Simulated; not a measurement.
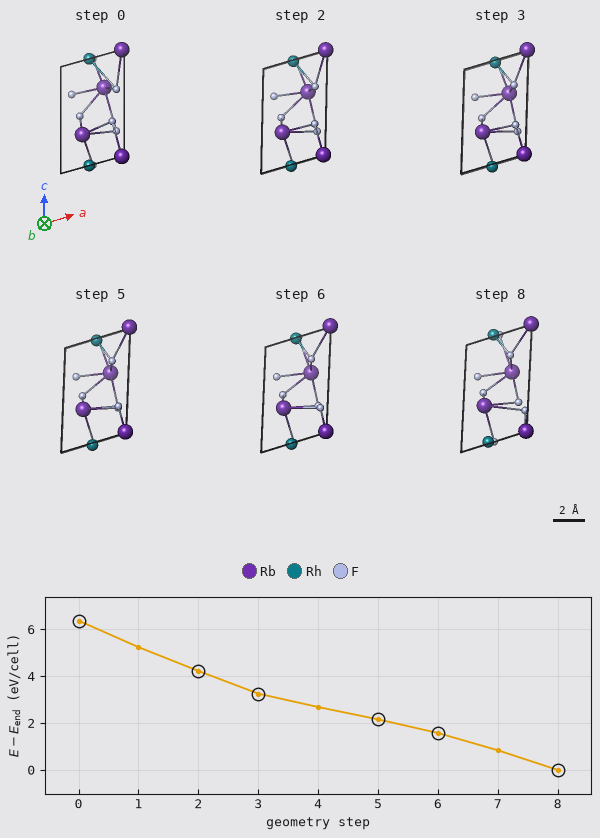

Frames of a relaxation of crystalline Rb₃RhF₆ (built on the Pr3NF6-1 type type), marked on the history of the run. The picture is a ball-and-stick view of the cell of the calculation, seen along the b axis.

These are results of DFT, PBEsol, plane waves, PAW, not measurements. Settings: plane-wave cutoff 420 eV; k-point mesh 6 × 4 × 4; occupations fermi dirac; smearing width 0.03 eV; no spin polarisation; cell and atoms relaxed; force threshold 0.01 eV/Å; at most 120 steps.

Describe the path.

The run was cut off at its time limit before the relaxation converged, so the last structure is only a point on the way. Over 8 geometry steps the energy falls by 6.373 eV per cell of the calculation. The largest force component goes from 1.8 to 1.5 eV/Å. The pressure goes from 0.13 to 0.68 GPa. The largest move relative to the cell is that of an F atom, 1.08 Å along [−3 0 2]. Largest moves by element: F 1.08 Å, Rb 0.74 Å, Rh 0.18 Å. The drawn cell changes as follows: a 4.338 → 4.528 Å (+4.4 %), b 6.446 → 6.532 Å (+1.3 %), c 7.706 → 7.769 Å (+0.8 %), α 65.8° → 65.0°, β 75.5° → 71.2°, γ 89.7° → 88.9°; the volume changes by +3.2 %. Among the contacts that change: F–Rh 3.190 → 2.018 Å, F–Rh 2.926 → 1.862 Å, Rb–Rh 2.551 → 3.361 Å, Rb–Rh 2.701 → 3.367 Å. New bonds form, among them: F–Rh (3.19 → 2.02 Å). Among the angles between lasting bonds that change: F–Rb–F 136.7° → 84.9°, Rb–F–Rb 101.1° → 141.0°, Rb–F–Rb 97.7° → 137.0°. The space group stays P1 (No. 1). From step 0 to 2: Rb and F atoms move most (0.33 Å), volume −1.9 %, energy −2.146 eV per cell of the calculation. From step 2 to 3: an F atom moves most (0.19 Å), volume −0.4 %, energy −0.969 eV per cell of the calculation. From step 3 to 5: F atoms move most (0.26 Å), volume +1.8 %, energy −1.098 eV per cell of the calculation. From step 5 to 6: an F atom moves most (0.19 Å), volume +1.6 %, energy −0.583 eV per cell of the calculation. From step 6 to 8: an F atom moves most (0.38 Å), volume +2.1 %, energy −1.577 eV per cell of the calculation.

```tsv
step	E − E(0), meV/atom	largest force component, eV/Å	pressure, GPa	volume, Å³/atom
0	0.00	1.8329	0.13	18.920
1	-113.15	1.4028	0.04	18.692
2	-214.62	2.0779	0.18	18.559
3	-311.55	2.2037	0.75	18.482
4	-368.73	1.4862	3.00	18.532
5	-421.32	0.9681	1.41	18.823
6	-479.57	1.1380	0.94	19.123
7	-553.27	1.6124	0.40	19.346
8	-637.26	1.5128	0.68	19.522
```

Time and hardware: the PBEsol relaxation behind this (10 atoms in its input) was stopped at its time limit after 5.7 min of wall time on 4 threads of Arm Neoverse N1, with a peak memory of 0.83 GiB. Command: `dft run input.yaml --threads 4 --pin off --max-ram 4608MiB --backend cpu --events-out ev --progress --plain --runs-dir out`. The host was shared with other jobs. The program was a development build.
